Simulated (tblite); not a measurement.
**Run report: C8H21ClSSi2, geometry relaxation (part 1 of 2)**

The run: geometry relaxation of C8H21ClSSi2, SMILES CC(C)(C)S[Si](C)(C)[Si](C)(C)Cl. Method and program: GFN2-xTB geometry optimisation, gas phase (tblite 0.8.0).

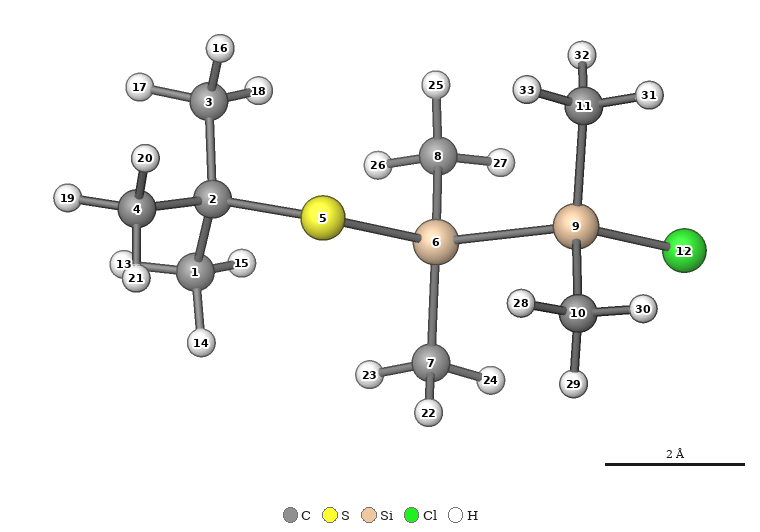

Fig. 1: The input geometry (ball-and-stick view, seen at a tilt; atoms are numbered from 1 in the order of the input). Bond lengths as drawn: Cl–Si 2.05 Å, C–C 1.52 to 1.54 Å, C–H 1.08 to 1.11 Å, C–S 1.84 Å, C–Si 1.84 to 1.85 Å, Si–Si 2.36 Å and S–Si 2.16 Å.

**Input**
```
{"job": {"xc": "GFN2-xTB", "basis": "xTB", "kind": "relax"}, "charge": 0, "multiplicity": 1}
C     -2.608700    -1.298400    -0.439800
C     -2.330200    -0.072500     0.433100
C     -2.741900     1.213800    -0.257200
C     -3.134900    -0.205500     1.738200
S     -0.565900     0.026000     0.962900
Si     0.781200    -0.282400    -0.698900
C      0.888900    -2.087600    -1.078300
C      0.316900     0.736700    -2.158800
Si     2.933400     0.411900    -0.020200
C      3.460800    -0.609600     1.425700
C      2.868500     2.220500     0.363400
Cl     4.236400     0.108000    -1.572800
H     -3.701000    -1.397800    -0.599100
H     -2.269600    -2.227100     0.024000
H     -2.159800    -1.201600    -1.425500
H     -2.558900     2.101900     0.371100
H     -3.825800     1.207900    -0.470500
H     -2.244700     1.351400    -1.218000
H     -4.209500    -0.260900     1.540300
H     -2.975800     0.644300     2.421600
H     -2.874800    -1.119400     2.299400
H      1.152400    -2.670200    -0.184800
H     -0.056300    -2.470700    -1.438700
H      1.638000    -2.299200    -1.840900
H      0.183100     1.791900    -1.899100
H     -0.634100     0.378500    -2.602300
H      1.075700     0.682600    -2.945500
H      2.788900    -0.481800     2.277100
H      3.492300    -1.673100     1.169800
H      4.470600    -0.322500     1.761100
H      3.863700     2.591800     0.666300
H      2.548000     2.811300    -0.499400
H      2.176500     2.433800     1.183600
```

The first line tells a small driver script what to run in tblite; the rest is the geometry in Å.

Launch command:
```bash
OMP_NUM_THREADS=1 python <driver script> task.json out
```

**The program's output**
```
step      E/eV     max force
  0   -1064.86968    1.906
  1   -1065.05296    0.521
  2   -1065.08141    0.295
  3   -1065.09787    0.310
  4   -1065.11562    0.469
  5   -1065.13195    0.401
  6   -1065.14325    0.204
  7   -1065.15041    0.176
  8   -1065.15533    0.155
  9   -1065.15999    0.169
 10   -1065.16437    0.145
 11   -1065.16748    0.081
 12   -1065.16986    0.076
 13   -1065.17247    0.129
 14   -1065.17553    0.160
 15   -1065.17848    0.140
 16   -1065.18102    0.101
 17   -1065.18339    0.125
 18   -1065.18568    0.114
 19   -1065.18758    0.102
 20   -1065.18889    0.069
 21   -1065.18995    0.062
 22   -1065.19109    0.076
 23   -1065.19221    0.080
 24   -1065.19304    0.062
 25   -1065.19360    0.044
 26   -1065.19411    0.045
 27   -1065.19470    0.066
 28   -1065.19535    0.079
 29   -1065.19607    0.094
 30   -1065.19695    0.089
 31   -1065.19799    0.094
 32   -1065.19899    0.079
 33   -1065.19970    0.059
 34   -1065.20020    0.058
 35   -1065.20064    0.043
 36   -1065.20108    0.059
 37   -1065.20141    0.053
 38   -1065.20167    0.040
 39   -1065.20167    0.040
 40   -1065.20179    0.032
 41   -1065.20217    0.029
 42   -1065.20224    0.028
 43   -1065.20248    0.022
 44   -1065.20259    0.025
 45   -1065.20273    0.028
 46   -1065.20285    0.030
 47   -1065.20296    0.023
 48   -1065.20305    0.020
 49   -1065.20311    0.016
 50   -1065.20316    0.014
 51   -1065.20321    0.015
 52   -1065.20327    0.022
 53   -1065.20335    0.029
 54   -1065.20345    0.029
 55   -1065.20355    0.024
 56   -1065.20365    0.020
 57   -1065.20376    0.026
 58   -1065.20389    0.027
 59   -1065.20402    0.027
 60   -1065.20413    0.023
 61   -1065.20424    0.021
 62   -1065.20435    0.026
 63   -1065.20446    0.030
 64   -1065.20455    0.022
 65   -1065.20462    0.015
 66   -1065.20470    0.020
 67   -1065.20479    0.022
 68   -1065.20489    0.027
 69   -1065.20499    0.028
 70   -1065.20509    0.026
 71   -1065.20520    0.026
 72   -1065.20532    0.034
 73   -1065.20542    0.025
 74   -1065.20549    0.015
 75   -1065.20555    0.017
 76   -1065.20562    0.025
 77   -1065.20571    0.032
 78   -1065.20580    0.025
 79   -1065.20587    0.016
 80   -1065.20591    0.011
 81   -1065.20594    0.011
 82   -1065.20596    0.011
 83   -1065.20600    0.014
 84   -1065.20603    0.017
 85   -1065.20607    0.015
 86   -1065.20612    0.019
 87   -1065.20617    0.017
 88   -1065.20622    0.013
 89   -1065.20625    0.012
 90   -1065.20628    0.012
 91   -1065.20631    0.013
 92   -1065.20634    0.013
 93   -1065.20639    0.014
 94   -1065.20642    0.017
 95   -1065.20646    0.018
 96   -1065.20649    0.016
 97   -1065.20651    0.010
 98   -1065.20652    0.006
 99   -1065.20653    0.007
100   -1065.20655    0.009
101   -1065.20657    0.013
102   -1065.20660    0.011
103   -1065.20662    0.009
104   -1065.20664    0.006
105   -1065.20664    0.007
106   -1065.20665    0.007
107   -1065.20665    0.004
108   -1065.20666    0.003
```

**Trajectory as extended XYZ (Å, eV, eV/Å), 12 frames, from step=0 to step=108**
```
33
Properties=species:S:1:pos:R:3:forces:R:3 step=0 energy=-1064.86968
C    -2.6087   -1.2984   -0.4398   -0.5350   0.0100  -0.1020
C    -2.3302   -0.0725    0.4331   -0.6620  -0.2710   0.3680
C    -2.7419    1.2138   -0.2572   -0.5260   0.5720  -0.2610
C    -3.1349   -0.2055    1.7382   -0.0930  -0.1600   0.5920
S    -0.5659    0.0260    0.9629    0.1130   0.0450   0.2860
Si    0.7812   -0.2824   -0.6989    0.9810   0.5620   1.3770
C     0.8889   -2.0876   -1.0783    0.1040  -1.3910  -0.1230
C     0.3169    0.7367   -2.1588   -0.9350   0.6460  -1.5300
Si    2.9334    0.4119   -0.0202   -1.0600  -0.5630  -1.1560
C     3.4608   -0.6096    1.4257    0.8450  -0.5750   1.0730
C     2.8685    2.2205    0.3634    0.4320   1.3980   0.4250
Cl    4.2364    0.1080   -1.5728    0.0420   0.0190   0.0420
H    -3.7010   -1.3978   -0.5991    0.4860   0.1160   0.1350
H    -2.2696   -2.2271    0.0240    0.0830   0.2520   0.0110
H    -2.1598   -1.2016   -1.4255    0.1300   0.0150   0.0440
H    -2.5589    2.1019    0.3711    0.1200  -0.4880  -0.2140
H    -3.8258    1.2079   -0.4705    0.3570  -0.1350   0.1400
H    -2.2447    1.3514   -1.2180    0.1050  -0.0290   0.1910
H    -4.2095   -0.2609    1.5403    0.1730   0.0610  -0.1640
H    -2.9758    0.6443    2.4216    0.1110  -0.2780  -0.4190
H    -2.8748   -1.1194    2.2994    0.0900   0.3650  -0.3600
H     1.1524   -2.6702   -0.1848   -0.0780   0.1740  -0.2940
H    -0.0563   -2.4707   -1.4387   -0.1360  -0.2460  -0.1080
H     1.6380   -2.2992   -1.8409   -0.0550   0.0280   0.0940
H     0.1831    1.7919   -1.8991    0.0150  -0.2430  -0.1100
H    -0.6341    0.3785   -2.6023    0.4880   0.3150   0.0650
H     1.0757    0.6826   -2.9455   -0.1910   0.0200   0.2010
H     2.7889   -0.4818    2.2771    0.1110  -0.0730  -0.2020
H     3.4923   -1.6731    1.1698    0.0070   0.2310   0.1520
H     4.4706   -0.3225    1.7611   -0.3360  -0.2130  -0.0230
H     3.8637    2.5918    0.6663   -0.4590  -0.0010  -0.1170
H     2.5480    2.8113   -0.4994    0.1000  -0.0940   0.2020
H     2.1765    2.4338    1.1836    0.1720  -0.0670  -0.2140
33
Properties=species:S:1:pos:R:3:forces:R:3 step=9 energy=-1065.15999
C    -2.6163   -1.2841   -0.4362    0.0450   0.0050   0.0070
C    -2.3646   -0.0738    0.4475   -0.1460   0.0100   0.0150
C    -2.7608    1.2133   -0.2594    0.0380   0.0080   0.0000
C    -3.1524   -0.2120    1.7455   -0.0010   0.0030   0.0420
S    -0.5881    0.0343    0.9973    0.0820  -0.0050  -0.0380
Si    0.7668   -0.2824   -0.6785    0.1510   0.0690  -0.0320
C     0.8617   -2.1421   -1.0937   -0.0280  -0.0300  -0.0260
C     0.2710    0.7505   -2.2065   -0.0200  -0.0100  -0.0290
Si    2.9043    0.4092   -0.0234   -0.1500  -0.0260  -0.0190
C     3.5005   -0.6260    1.4571   -0.0150   0.0180   0.0070
C     2.8948    2.2707    0.3752   -0.0010  -0.0130   0.0190
Cl    4.2324    0.1102   -1.5639   -0.0430   0.0070   0.0390
H    -3.6904   -1.3893   -0.5970    0.0760  -0.0230  -0.0150
H    -2.2466   -2.1860    0.0457   -0.0040  -0.0230  -0.0260
H    -2.1313   -1.1715   -1.4027    0.0130  -0.0210  -0.0060
H    -2.5345    2.0667    0.3748   -0.0320   0.0370  -0.0140
H    -3.8309    1.2008   -0.4702    0.0650   0.0310   0.0080
H    -2.2215    1.3253   -1.1945   -0.0090   0.0220  -0.0300
H    -4.2216   -0.2581    1.5362    0.0730  -0.0010   0.0360
H    -2.9509    0.6407    2.3891   -0.0450  -0.0150   0.0380
H    -2.8495   -1.1152    2.2694   -0.0480   0.0000   0.0240
H     1.1385   -2.7099   -0.2112   -0.0260  -0.0330   0.0600
H    -0.0683   -2.5526   -1.4678   -0.0810  -0.0570  -0.0540
H     1.6273   -2.3197   -1.8406    0.0260   0.0130  -0.0680
H     0.1567    1.7997   -1.9490   -0.0300   0.0100   0.0150
H    -0.6502    0.4178   -2.6710   -0.0710  -0.0260  -0.0640
H     1.0529    0.6884   -2.9563    0.0260  -0.0340  -0.0190
H     2.8097   -0.4978    2.2830    0.0090  -0.0010   0.0810
H     3.5211   -1.6840    1.2140    0.0270  -0.0170  -0.0240
H     4.4924   -0.3487    1.7973    0.0480   0.0320   0.0200
H     3.8667    2.6464    0.6771    0.0530   0.0040   0.0230
H     2.5695    2.8532   -0.4820    0.0200   0.0050  -0.0110
H     2.1948    2.4577    1.1824   -0.0010   0.0600   0.0420
33
Properties=species:S:1:pos:R:3:forces:R:3 step=19 energy=-1065.18758
C    -2.5935   -1.2816   -0.4315    0.0240   0.0140   0.0110
C    -2.3649   -0.0676    0.4591   -0.0430   0.0060  -0.0110
C    -2.7534    1.2223   -0.2546    0.0260  -0.0100   0.0050
C    -3.1500   -0.2117    1.7616   -0.0030   0.0010  -0.0080
S    -0.5752    0.0384    0.9768   -0.0220   0.0060   0.0220
Si    0.7489   -0.3008   -0.7187    0.0830   0.0600   0.0020
C     0.8330   -2.1670   -1.1303   -0.0050   0.0060   0.0000
C     0.2461    0.7313   -2.2504    0.0050  -0.0070   0.0070
Si    2.8543    0.4187    0.0215   -0.0510  -0.0150  -0.0170
C     3.5060   -0.6135    1.4877   -0.0260   0.0190  -0.0310
C     2.9020    2.2880    0.4058   -0.0080  -0.0480  -0.0090
Cl    4.1847    0.1169   -1.5258   -0.0280   0.0060   0.0250
H    -3.6604   -1.4067   -0.6177    0.0290   0.0190   0.0120
H    -2.2193   -2.1843    0.0462   -0.0120   0.0170   0.0350
H    -2.0889   -1.1645   -1.3879   -0.0150   0.0260   0.0010
H    -2.5275    2.0858    0.3666   -0.0200  -0.0240   0.0550
H    -3.8207    1.2207   -0.4753    0.0280  -0.0140   0.0210
H    -2.2084    1.3319   -1.1874   -0.0060  -0.0340  -0.0220
H    -4.2174   -0.2562    1.5512    0.0040  -0.0040  -0.0110
H    -2.9612    0.6311    2.4219    0.0280   0.0350  -0.0440
H    -2.8590   -1.1170    2.2884    0.0180  -0.0290  -0.0410
H     1.0950   -2.7257   -0.2367    0.0020  -0.0360   0.0350
H    -0.0906   -2.5884   -1.5129   -0.0480   0.0250  -0.0440
H     1.6094   -2.3498   -1.8661    0.0160   0.0070  -0.0330
H     0.1222    1.7763   -1.9796   -0.0030   0.0230  -0.0040
H    -0.6712    0.4053   -2.7309   -0.0270  -0.0650  -0.0040
H     1.0351    0.6818   -2.9941    0.0200  -0.0200  -0.0080
H     2.8455   -0.5209    2.3435   -0.0030   0.0160   0.0180
H     3.5493   -1.6658    1.2212    0.0170  -0.0160   0.0060
H     4.5038   -0.3152    1.7970    0.0010   0.0300  -0.0030
H     3.8922    2.6288    0.6953    0.0100  -0.0210   0.0140
H     2.6023    2.8623   -0.4667    0.0070   0.0210   0.0070
H     2.2146    2.5287    1.2105    0.0030   0.0050   0.0120
33
Properties=species:S:1:pos:R:3:forces:R:3 step=29 energy=-1065.19607
C    -2.5817   -1.2771   -0.4287    0.0120  -0.0160  -0.0030
C    -2.3579   -0.0654    0.4593    0.0070   0.0010  -0.0030
C    -2.7486    1.2219   -0.2492    0.0150   0.0230  -0.0040
C    -3.1434   -0.2114    1.7572    0.0000  -0.0030   0.0210
S    -0.5656    0.0429    0.9762   -0.0900   0.0090   0.0240
Si    0.7461   -0.3017   -0.7233    0.0130   0.0270   0.0110
C     0.8184   -2.1655   -1.1472   -0.0140  -0.0030  -0.0050
C     0.2398    0.7124   -2.2642   -0.0150  -0.0030  -0.0180
Si    2.8264    0.4207    0.0357    0.0570   0.0010  -0.0100
C     3.5016   -0.6014    1.4977    0.0000   0.0180  -0.0100
C     2.9028    2.2880    0.4221    0.0080  -0.0280   0.0000
Cl    4.1563    0.1194   -1.5111   -0.0030  -0.0010  -0.0060
H    -3.6476   -1.4022   -0.6172    0.0120   0.0030  -0.0020
H    -2.2090   -2.1741    0.0590   -0.0010  -0.0330  -0.0040
H    -2.0736   -1.1578   -1.3819   -0.0130  -0.0090  -0.0200
H    -2.5257    2.0774    0.3827   -0.0050   0.0310   0.0120
H    -3.8163    1.2181   -0.4664    0.0160  -0.0070   0.0030
H    -2.2047    1.3320   -1.1819   -0.0030   0.0130  -0.0250
H    -4.2110   -0.2547    1.5497   -0.0030   0.0010  -0.0220
H    -2.9495    0.6347    2.4104    0.0130   0.0070   0.0320
H    -2.8512   -1.1208    2.2745    0.0140  -0.0130   0.0310
H     1.0601   -2.7437   -0.2588   -0.0050  -0.0040  -0.0030
H    -0.1104   -2.5603   -1.5476   -0.0100  -0.0030  -0.0340
H     1.5994   -2.3483   -1.8796   -0.0040   0.0000  -0.0030
H     0.0971    1.7606   -2.0135    0.0020  -0.0060   0.0020
H    -0.6710    0.3584   -2.7388   -0.0110  -0.0290  -0.0170
H     1.0316    0.6618   -3.0056    0.0050  -0.0150   0.0020
H     2.8541   -0.5175    2.3651    0.0070   0.0080  -0.0150
H     3.5679   -1.6545    1.2355    0.0020   0.0220   0.0140
H     4.4976   -0.2743    1.7863   -0.0110  -0.0040   0.0200
H     3.9053    2.5931    0.7124   -0.0220   0.0160   0.0140
H     2.6223    2.8743   -0.4497    0.0090   0.0010   0.0300
H     2.2233    2.5468    1.2285    0.0190  -0.0060  -0.0110
33
Properties=species:S:1:pos:R:3:forces:R:3 step=39 energy=-1065.20167
C    -2.5732   -1.2773   -0.4285   -0.0070  -0.0050  -0.0030
C    -2.3498   -0.0638    0.4601   -0.0010  -0.0020  -0.0040
C    -2.7427    1.2267   -0.2452   -0.0100   0.0030   0.0020
C    -3.1355   -0.2123    1.7589    0.0050  -0.0010   0.0050
S    -0.5652    0.0511    0.9886   -0.0310  -0.0060  -0.0240
Si    0.7405   -0.2966   -0.7146    0.0290  -0.0010  -0.0120
C     0.7946   -2.1564   -1.1646    0.0070  -0.0110  -0.0130
C     0.2273    0.6843   -2.2757    0.0060  -0.0030  -0.0110
Si    2.8308    0.4222    0.0323    0.0270   0.0100   0.0050
C     3.5073   -0.5823    1.5060    0.0000   0.0080  -0.0020
C     2.9158    2.2851    0.4395    0.0010  -0.0040   0.0030
Cl    4.1477    0.1168   -1.5233   -0.0010   0.0010   0.0040
H    -3.6390   -1.4014   -0.6162   -0.0130   0.0100   0.0110
H    -2.2039   -2.1779    0.0564    0.0110   0.0030   0.0080
H    -2.0714   -1.1637   -1.3858    0.0070   0.0240   0.0050
H    -2.5269    2.0813    0.3916    0.0120   0.0050  -0.0020
H    -3.8103    1.2182   -0.4602   -0.0110  -0.0050  -0.0060
H    -2.2045    1.3473   -1.1808    0.0140  -0.0150   0.0150
H    -4.2026   -0.2541    1.5472    0.0020   0.0000   0.0170
H    -2.9373    0.6311    2.4152   -0.0170   0.0070   0.0070
H    -2.8416   -1.1216    2.2769   -0.0080  -0.0100  -0.0010
H     1.0126   -2.7616   -0.2884   -0.0160   0.0060   0.0020
H    -0.1288   -2.5291   -1.5986   -0.0080   0.0050   0.0010
H     1.5860   -2.3316   -1.8874    0.0210  -0.0040  -0.0010
H     0.0672    1.7364   -2.0543   -0.0090  -0.0120   0.0010
H    -0.6705    0.2998   -2.7530    0.0000   0.0030   0.0070
H     1.0293    0.6260   -3.0057    0.0030   0.0000  -0.0100
H     2.8510   -0.4943    2.3664   -0.0030   0.0000  -0.0130
H     3.5876   -1.6376    1.2586    0.0000   0.0150   0.0060
H     4.4957   -0.2408    1.8038   -0.0060  -0.0040   0.0010
H     3.9157    2.5832    0.7457   -0.0080  -0.0010  -0.0020
H     2.6447    2.8892   -0.4224    0.0060  -0.0050   0.0090
H     2.2326    2.5357    1.2453    0.0000  -0.0120  -0.0050
```

Run time: the GFN2-xTB geometry optimisation behind this (33 atoms in its input) took 4 s (wall time) on one thread of Arm Neoverse N1. The host was shared, so the time is rough.
